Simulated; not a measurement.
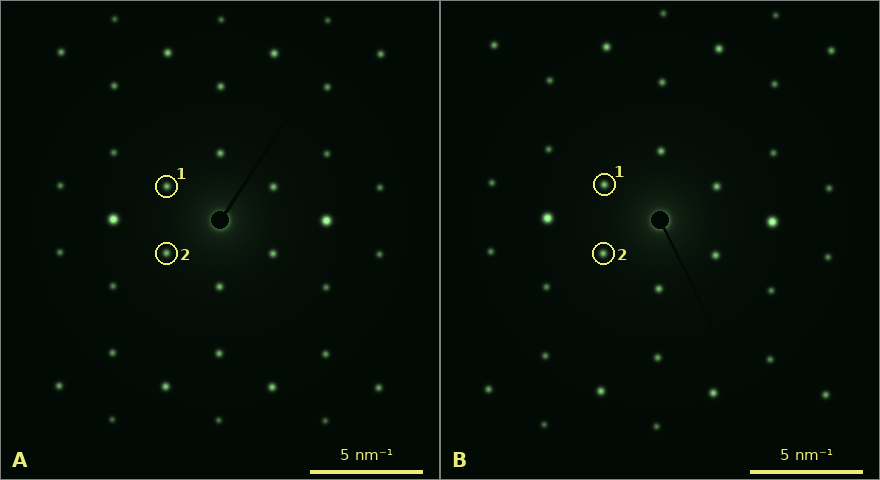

Kinematic electron diffraction patterns (300 kV, B = 0.5 Å², same scale) along [010] of the run's own cell, for the start and the end of one relaxation of Hf2Si3 with DFT PBE, scalar-relativistic, plane waves, PAW. k mesh 12×12×12. The start is a generated model structure, and the relaxation ends in the nearest stationary point of its symmetry, not necessarily the ground state. Spot 1 is -1 0 0 and spot 2 is 0 0 1 in both.

Start structure:

```
CELL_PARAMETERS angstrom
1.97994 1.14312 6.47123
-1.97994 1.14312 6.47123
0.00000 -2.28624 6.47123
ATOMIC_POSITIONS crystal
Hf 0.41074 0.41074 0.41074
Hf 0.58926 0.58926 0.58926
Si 0.00000 0.00000 0.00000
Si 0.16979 0.16979 0.16979
Si 0.83021 0.83021 0.83021
```

Which pattern belongs to the start structure, and which to the relaxed one?

Answer. B is the start: its cell gives d(1) = 3.377 Å, d(2) = 3.377 Å and an angle of 63.0°. A is the relaxed structure, with d(1) = 3.541 Å (+4.9 %), d(2) = 3.541 Å (+4.9 %) and 64.1°.

Summarise the relaxation behind the change.

Answer. The volume changed by -1.5 % to 17.31 Å³ an atom; with the mean shift removed, the atoms moved by up to 0.12 Å relative to the cell; the space group stayed R-3m (No. 166); the free energy fell by 15 meV an atom. Relaxed cell: a = 6.210 Å, b = 6.210 Å, c = 6.210 Å, α = 39.32°, β = 39.32°, γ = 39.32°.

The PBE cell relaxation behind this (5 atoms in its input) needed 7.8 min of wall time on one thread of Intel Xeon Platinum 8488C (Sapphire Rapids), with a peak memory of 0.75 GiB. Command: `dft run input.yaml --threads 1 --pin off --max-ram 2560MiB --backend cpu --events-out ev --progress --plain --runs-dir out`. The host was shared, and the program was a development build.
